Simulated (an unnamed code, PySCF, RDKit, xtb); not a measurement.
# CHOSb: a search for the lowest isomer, part 2 of 2

Given the formula CHOSb and nothing else, which arrangement of the atoms is the most stable in the gas at 298.15 K, and what are its properties?

xtb, the unnamed code and PySCF; isolated molecules.

## 12. The ranking

Energies in kcal/mol from c877a; G adds the thermal terms to the CCSD(T)/def2-TZVPP energy. The columns left of the relaxed level are at the tight-binding geometries, except for labels with r, relaxed at the screening level.

```tsv
label	SMILES	spin	r2SCAN-D4/def2-SVP	PBE0-D4/def2-TZVP	HF/def2-TZVPP	MP2/def2-TZVPP	CCSD(T)/def2-TZVPP	G	share at equilibrium	T1
c877a	O=[C]=[SbH]	singlet	0.0	0.0	0.0	0.0	0.0	0.0	100.0 %	0.019
c164art	[O][CH][Sb] ‡	triplet	25.6	11.6	-5.3	18.4	14.4	15.9	< 0.1 %	0.021
c098a	O[C]#[Sb]	singlet	27.1	28.8	40.7	18.9	24.7	27.9	< 0.1 %	0.022
```

‡ marks the bonded skeleton alone, with all bonds drawn single: no Lewis structure was assigned that passes a check against the bond lengths.

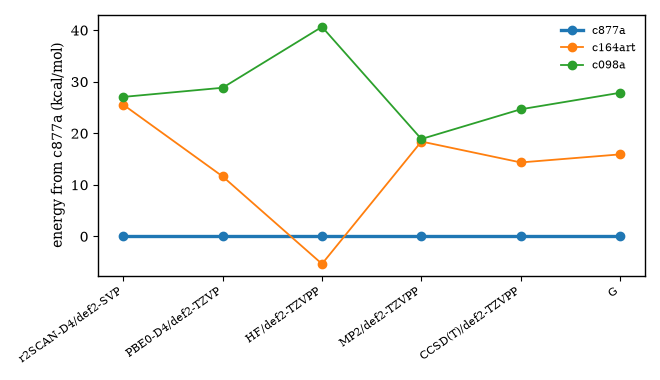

The finalists at each level, measured from c877a.

Lowest found: c877a, `O=[C]=[SbH]`, a singlet of point group Cs. Bond lengths: C1–O2 1.141 Å, C1–Sb3 2.050 Å, Sb3–H4 1.711 Å. Angles: O2–C1–Sb3 177.0°, C1–Sb3–H4 82.9°.

```xyz
4

C    -4.1097    1.0912    0.6254
O    -4.5290    1.0528   -0.4353
Sb   -3.4459    1.2094    2.5611
H    -2.0761    0.4133    1.9150
```

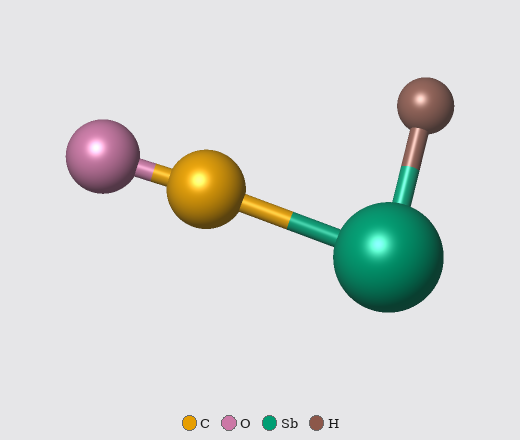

The lowest structure found, seen from a chosen angle (carbon amber, oxygen pink, antimony teal, hydrogen brown).

## 13. Density, orbitals and dipole (PBE0/def2-TZVPD)

Input file input.yaml:

```yaml
crystal:
  periodic: [false, false, false]
  atoms:
    - {symbol: C, position_ang: [-4.109671, 1.091203, 0.625353]}
    - {symbol: O, position_ang: [-4.528953, 1.052846, -0.435282]}
    - {symbol: Sb, position_ang: [-3.445922, 1.209445, 2.561083]}
    - {symbol: H, position_ang: [-2.076073, 0.413336, 1.914983]}
basis:
  gaussian:
    orbitals: def2-TZVPD
hamiltonian:
  xc: pbe0
output: {forces: true, orbitals: {seedname: orbitals}}
```

Launch:

```bash
$ dft run input.yaml --threads 2 --pin off --max-ram 4350MiB --events-out events.jsonl --progress --plain --runs-dir runs
```

Log, shortened:

```text
Warning: RAYON_NUM_THREADS=2 ignored (pool sized by the plan → 2); use --threads N
Functional definition: PBE0
  name "PBE0"
[...]
892 factors; their error is unknown
[...]
mean field -9634.84165501 eV, -354.0739000912 hartree, gradient 9.7e-6 eV, S^2 0.000000; 0 other end points of the search recorded, 0 dependent functions left out
[...]
reference -9634.84168526 eV, -354.0739012031 hartree; 19, 19 occupied and 123, 123 virtual orbitals, 892 factors
Total energy: -9634.84168526 eV, -354.0739012031 hartree
Atom 0 at    -4.109671     1.091203     0.625353 Å, force     0.006759     0.000635     0.017172 eV/Å
Atom 1 at    -4.528953     1.052846    -0.435282 Å, force    -0.007615    -0.000601    -0.018837 eV/Å
Atom 2 at    -3.445922     1.209445     2.561083 Å, force    -0.001853     0.001421     0.002408 eV/Å
Atom 3 at    -2.076073     0.413336     1.914983 Å, force     0.002709    -0.001455    -0.000743 eV/Å
Dipole moment:     0.025946     0.017703     0.134035 e Å
```

It took 2 s on 2 threads of Arm Neoverse V2, shared host.

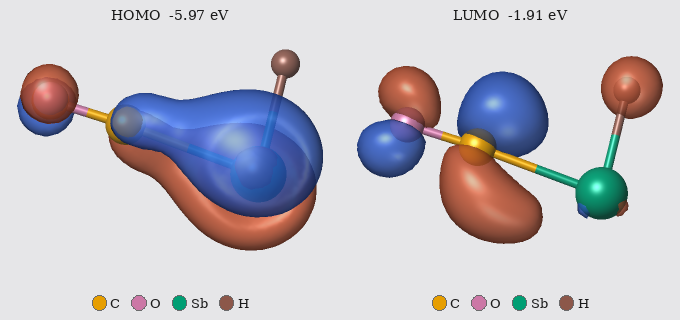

Frontier orbitals of this run, surfaces at ±0.2 Å^-3/2.

## 14. Frequencies after a tight-binding relaxation (GFN2-xTB)

Input file start.xyz:

```xyz
4
c877a
C     -4.109671     1.091203     0.625353
O     -4.528953     1.052846    -0.435282
Sb    -3.445922     1.209445     2.561083
H     -2.076073     0.413336     1.914983
```

Launch:

```bash
$ xtb start.xyz --gfn 2 --ohess tight
```

Log, shortened:

```text
* xtb version 6.7.1
[...]
          :  # basis functions                  19          :
[...]
          :  # electrons                        16          :
[...]
          :  Hamiltonian                  GFN2-xTB          :
[...]
          :  net charge                          0          :
          :  unpaired electrons                  0          :
[...]
   *** convergence criteria satisfied after 13 iterations ***
[...]
   *** GEOMETRY OPTIMIZATION CONVERGED AFTER 7 ITERATIONS ***
[...]
   *** convergence criteria satisfied after 3 iterations ***
[...]
         ::                     SUMMARY                     ::
         :::::::::::::::::::::::::::::::::::::::::::::::::::::
         :: total energy              -8.854598136385 Eh    ::
         :: gradient norm              0.000153071364 Eh/a0 ::
         :: HOMO-LUMO gap              1.553027459961 eV    ::
         ::.................................................::
         :: SCC energy                -8.928790934337 Eh    ::
         :: -> isotropic ES            0.011462025967 Eh    ::
         :: -> anisotropic ES          0.000762945273 Eh    ::
         :: -> anisotropic XC          0.001444713516 Eh    ::
         :: -> dispersion             -0.001958519148 Eh    ::
         :: repulsion energy           0.074192797952 Eh    ::
         :: add. restraining           0.000000000000 Eh    ::
         :: total charge               0.000000000000 e     ::
         :::::::::::::::::::::::::::::::::::::::::::::::::::::
[...]
         8        2.0000           -0.3395185              -9.2388 (HOMO)
         9                         -0.2824458              -7.6857 (LUMO)
[...]
     #   Z          covCN         q      C6AA      α(0)
     1   6          1.762     0.120    28.287     8.600
     2   8          0.859    -0.178    17.707     5.642
     3  51          1.850     0.099   412.997    39.796
     4   1          0.940    -0.042     3.892     3.084
[...]
molecular dipole:
                 x           y           z       tot (Debye)
 q only:        0.112       0.084       0.611
   full:        0.061       0.096       0.557       1.445
molecular quadrupole (traceless):
[...]
          | TOTAL ENERGY               -8.854598136386 Eh   |
          | TOTAL ENTHALPY             -8.837961068861 Eh   |
          | TOTAL FREE ENERGY          -8.871040107636 Eh   |
          | GRADIENT NORM               0.000152823258 Eh/α |
[...]
```

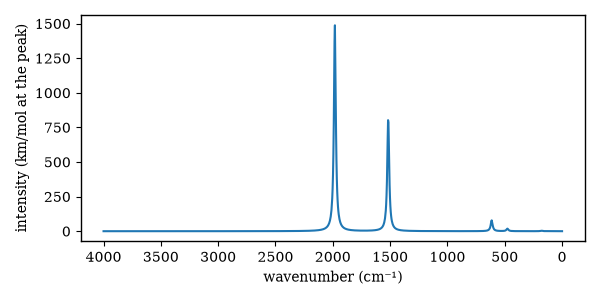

Harmonic infrared spectrum, unscaled, lines broadened by 10 cm⁻¹.

## 15. Electronic excitations (TD-PBE0/def2-SVPD)

An in-house driver calls PySCF's response routines at TD-PBE0/def2-SVPD; it has no typed input.

Log:

```text
coarse grid: 20864 points
cycle   1  E = -352.3791066531  dE = -2.375e+01  |g| = 2.567e+00  |ddm| = 1.159e+01
cycle   2  E = -348.9595424310  dE =  3.420e+00  |g| = 3.705e+00  |ddm| = 9.666e+00
cycle   3  E = -353.3427253853  dE = -4.383e+00  |g| = 1.319e+00  |ddm| = 4.688e+00
cycle   4  E = -353.8838910580  dE = -5.412e-01  |g| = 4.531e-01  |ddm| = 1.872e+00
cycle   5  E = -353.9148811921  dE = -3.099e-02  |g| = 3.275e-01  |ddm| = 5.855e-01
cycle   6  E = -353.9338836443  dE = -1.900e-02  |g| = 9.697e-02  |ddm| = 2.869e-01
cycle   7  E = -353.9361903864  dE = -2.307e-03  |g| = 1.612e-02  |ddm| = 1.115e-01
cycle   8  E = -353.9363106038  dE = -1.202e-04  |g| = 2.740e-03  |ddm| = 2.800e-02
cycle   9  E = -353.9363128994  dE = -2.296e-06  |g| = 1.269e-03  |ddm| = 4.592e-03
final grid: 41832 points
cycle  10  E = -353.9363028791  dE =  2.059e-06  |g| = 2.736e-03  |ddm| = 5.387e-03
cycle  11  E = -353.9362929285  dE =  9.951e-06  |g| = 6.094e-03  |ddm| = 1.061e-02
cycle  12  E = -353.9363055712  dE = -1.264e-05  |g| = 3.407e-04  |ddm| = 7.049e-03
cycle  13  E = -353.9363056006  dE = -2.939e-08  |g| = 4.036e-05  |ddm| = 2.968e-04
cycle  14  E = -353.9363056011  dE = -4.565e-10  |g| = 7.213e-06  |ddm| = 5.833e-05
converged SCF energy = -353.9363056011

Static polarisability (au): isotropic 61.728, principal 50.659 51.628 82.896

Singlet excitations
state   eV       nm        f      main configurations
  1   2.4068    515.1   0.00014   H->L 1.00
  2   3.9159    316.6   0.00012   H->L+2 0.99
  3   4.3870    282.6   0.12564   H->L+1 0.82, H-1->L 0.15
  4   4.7380    261.7   0.04079   H->L+3 0.99
  5   6.1943    200.2   0.02554   H-1->L+1 0.54, H->L+4 0.45
  6   6.3491    195.3   0.32034   H-1->L 0.77, H->L+1 0.13
  7   6.3901    194.0   0.04973   H->L+4 0.51, H-1->L+1 0.42
  8   6.7724    183.1   0.24217   H->L+5 0.92

Triplet excitations (Tamm-Dancoff, eV): 2.0966 2.5321 3.3886
```

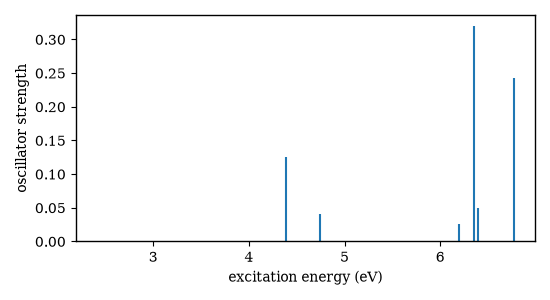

Vertical excitations as sticks.

The roots found:

```tsv
excited state	energy (eV)	strength
1	2.407	0.0001
2	3.916	0.0001
3	4.387	0.1256
4	4.738	0.0408
5	6.194	0.0255
6	6.349	0.3203
7	6.390	0.0497
8	6.772	0.2422
```

## 16. The cation at the same geometry (PBE0/def2-TZVPD)

Input file input.yaml:

```yaml
crystal:
  periodic: [false, false, false]
  atoms:
    - symbol: C
      position_ang: [-4.109671, 1.091203, 0.625353]
    - symbol: O
      position_ang: [-4.528953, 1.052846, -0.435282]
    - symbol: Sb
      position_ang: [-3.445922, 1.209445, 2.561083]
    - symbol: H
      position_ang: [-2.076073, 0.413336, 1.914983]
basis:
  gaussian: {orbitals: def2-TZVPD}
total_charge: 1
magnetization: {spin_polarized: true, initial_magnetization: 1}
hamiltonian: {xc: pbe0}
```

Launch:

```bash
$ dft run input.yaml --threads 2 --pin off --max-ram 4350MiB --events-out events.jsonl --progress --plain --runs-dir runs
```

Log:

```text
Warning: RAYON_NUM_THREADS=2 ignored (pool sized by the plan → 2); use --threads N
[... 2 set-up lines as earlier in the session ...]
  parameter a = 0.25
  parameter kappa = 0.804
  parameter beta = 0.06672455060314922
  exchange = (1 - a)*pbe_x(kappa = kappa, mu = beta*pi^2/3) + a*exact_x
  correlation = pbe_c(beta = beta)
892 factors; their error is unknown
mean field evaluation 1: about -9597.6642 eV, gradient 7.6e1 eV
mean field evaluation 2: about -9236.0437 eV, gradient 1.8e2 eV
mean field evaluation 4: about -9619.3736 eV, gradient 4.6e1 eV
mean field evaluation 8: about -9626.5755 eV, gradient 4.4e-1 eV
mean field evaluation 16: about -9626.7569 eV, gradient 2.7e-3 eV
mean field -9626.75687140 eV, -353.7767897740 hartree, gradient 6.3e-6 eV, S^2 0.754265; 0 other end points of the search recorded, 0 dependent functions left out
reference -9626.75690302 eV, -353.7767909358 hartree; 19, 18 occupied and 123, 124 virtual orbitals, 892 factors
Total energy: -9626.75690302 eV, -353.7767909358 hartree
```

Run time: 2.7 s. Hardware: 2 threads of Arm Neoverse V2, shared host.

Difference from the parent: 8.08 eV.

## 17. The anion at the same geometry (PBE0/def2-TZVPD)

input.yaml, as its differences from that of step 16:

```diff
@@ -13,4 +13,5 @@
   gaussian: {orbitals: def2-TZVPD}
-total_charge: 1
+hamiltonian: {xc: {name: PBE0}}
+total_charge: -1
 magnetization: {spin_polarized: true, initial_magnetization: 1}
-hamiltonian: {xc: pbe0}
+scf: {lower_state_search: "off"}
```

Launch:

```bash
$ dft run input.yaml --threads 2 --pin off --max-ram 4350MiB --events-out events.jsonl --progress --plain --runs-dir runs
```

Log, shortened:

```text
Warning: RAYON_NUM_THREADS=2 ignored (pool sized by the plan → 2); use --threads N
[... 2 set-up lines as earlier in the session ...]
[...]
892 factors; their error is unknown
[...]
mean field -9634.89602221 eV, -354.0758980493 hartree, gradient 7.0e-6 eV, S^2 0.757274; 0 other end points of the search recorded, 0 dependent functions left out
reference -9634.89605435 eV, -354.0758992301 hartree; 20, 19 occupied and 122, 123 virtual orbitals, 892 factors
Total energy: -9634.89605435 eV, -354.0758992301 hartree
Checks for a lower state left out: stability, starts, cluster_reference, orbital_swaps, neighbouring_geometries, increment
```

Wall time 2 s (2 threads of Arm Neoverse V2, shared host).

Parent less the species with the added electron: 0.05 eV.

## 18. The triplet at the same geometry (PBE0/def2-TZVPD)

Input file input.yaml:

```yaml
crystal:
  periodic: [false, false, false]
  atoms:
    - {symbol: C, position_ang: [-4.109671, 1.091203, 0.625353]}
    - {symbol: O, position_ang: [-4.528953, 1.052846, -0.435282]}
    - {symbol: Sb, position_ang: [-3.445922, 1.209445, 2.561083]}
    - {symbol: H, position_ang: [-2.076073, 0.413336, 1.914983]}
basis:
  gaussian: {orbitals: def2-TZVPD}
magnetization: {spin_polarized: true, initial_magnetization: 2}
hamiltonian: {xc: pbe0}
```

Launch:

```bash
$ dft run input.yaml --threads 2 --pin off --max-ram 4350MiB --events-out events.jsonl --progress --plain --runs-dir runs
```

Log, shortened:

```text
Warning: RAYON_NUM_THREADS=2 ignored (pool sized by the plan → 2); use --threads N
[... 7 set-up lines as earlier in the session ...]
892 factors; their error is unknown
mean field evaluation 1: about -9625.2165 eV, gradient 3.8e1 eV
mean field evaluation 2: about -9562.9976 eV, gradient 1.1e2 eV
mean field evaluation 4: about -9631.8288 eV, gradient 1.4e1 eV
mean field evaluation 8: about -9632.5640 eV, gradient 1.3e-1 eV
mean field evaluation 16: about -9632.7427 eV, gradient 9.0e-4 eV
mean field evaluation 32: about -9632.3980 eV, gradient 3.5e0 eV
mean field -9632.74270574 eV, -353.9967651285 hartree, gradient 1.4e-5 eV, S^2 2.007636; 3 other end points of the search recorded, 0 dependent functions left out
reference -9632.74274102 eV, -353.9967664250 hartree; 20, 18 occupied and 122, 124 virtual orbitals, 892 factors
Total energy: -9632.74274102 eV, -353.9967664250 hartree
```

It took 4.2 s on 2 threads of Arm Neoverse V2, shared host.

It lies 2.10 eV above the singlet.

## 19. Stability of the closed-shell solution (PBE0/def2-SVP)

start.xyz, as its differences from that of step 14:

```diff
@@ -1,3 +1,3 @@
 4
-c877a
+
 C     -4.109671     1.091203     0.625353
```

Input file calc.py:

```python
# O=[C]=[SbH]
from pyscf import gto, dft

mol = gto.M(
    atom='start.xyz',
    verbose=3,
    max_memory=3100,
    ecp={'Sb': 'def2-svp'},
    basis='def2-svp',
)

mf = dft.RKS(mol, xc='pbe0')
mf = mf.density_fit(auxbasis='def2-universal-jkfit')
mf.max_cycle = 100
mf.grids.level = 3
mf.kernel()
if not mf.converged:
    mf = mf.newton().run(mf.mo_coeff, mf.mo_occ)

etot = mf.e_tot
print('E = %.10f Eh' % etot)
mo_i, mo_e, stable_i, stable_e = mf.stability(internal=True, external=True, return_status=True)
print('stable: internal', stable_i, 'external', stable_e)
```

Launch:

```bash
$ OMP_NUM_THREADS=2 python calc.py
```

Log:

```text
converged SCF energy = -353.929300545681
E = -353.9293005457 Eh
<class 'pyscf.df.df_jk.DFRKS'> wavefunction is stable in the internal stability analysis
<class 'pyscf.df.df_jk.DFRKS'> wavefunction is stable in the real -> complex stability analysis
<class 'pyscf.df.df_jk.DFRKS'> wavefunction is stable in the RHF/RKS -> UHF/UKS stability analysis
stable: internal True external True
```

## 20. Summary of results

This closing draws on all 2 parts.

```
                                                    quantity                                                                              value
                                      lowest structure found                                                           O=[C]=[SbH], singlet, Cs
                                               next finalist                                  [O][CH][Sb] ‡, triplet, 15.9 kcal/mol higher in G
                   share at equilibrium, among the finalists                                                                            100.0 %
                                                      funnel  11 starts, 6 minima at GFN2-xTB, 7 screening runs, 1 rescued, 3 relaxed, 3 ranked
harmonic wavenumbers, lowest and highest (PBE0-D4/def2-TZVP)                                                                  287 and 2095 cm⁻¹
                         rotational constants, same geometry                                                       5.805, 0.09625, 0.09468 cm⁻¹
                             dipole moment (PBE0/def2-TZVPD)                                                                             0.66 D
                               HOMO energy (PBE0/def2-TZVPD)                                                                           -5.97 eV
                               LUMO energy (PBE0/def2-TZVPD)                                                                           -1.91 eV
                             HOMO–LUMO gap (PBE0/def2-TZVPD)                                                                            4.07 eV
                       lowest excitation (TD-PBE0/def2-SVPD)                                                                2.41 eV (f = 0.000)
                strongest of the states computed, same level                                                                6.35 eV (f = 0.320)
         lowest triplet excitation, same level, Tamm-Dancoff                                                                            2.10 eV
                                  vertical ionisation energy                                                                            8.08 eV
                                  vertical electron affinity                                                                            0.05 eV
                               vertical triplet less singlet                                                                           +2.10 eV
```

**Reading.** The lowest structure found is `O=[C]=[SbH]`. The margin of 15.9 kcal/mol over the next finalist is beyond the usual error of the last level; it says nothing of structures that weren't ranked. r2SCAN-D4/def2-SVP, PBE0-D4/def2-TZVP and MP2/def2-TZVPP already put its bonding pattern lowest among the structures in one piece; HF/def2-TZVPP favours the triplet [O][CH][Sb] ‡. A large T1 diagnostic among the finalists warns that one reference determinant may not suffice. It concerns: the finalist O[C]#[Sb] (singlet). Spin-orbit coupling, which matters for elements this heavy, is left out. The search is not exhaustive (a finite list of starts, one conformer a finalist), so a lower isomer can't be ruled out. The lowest isomer need not be the one that is made and kept in a bottle, which depends on barriers.

‡ marks the bonded skeleton alone, with all bonds drawn single: no Lewis structure was assigned that passes a check against the bond lengths.
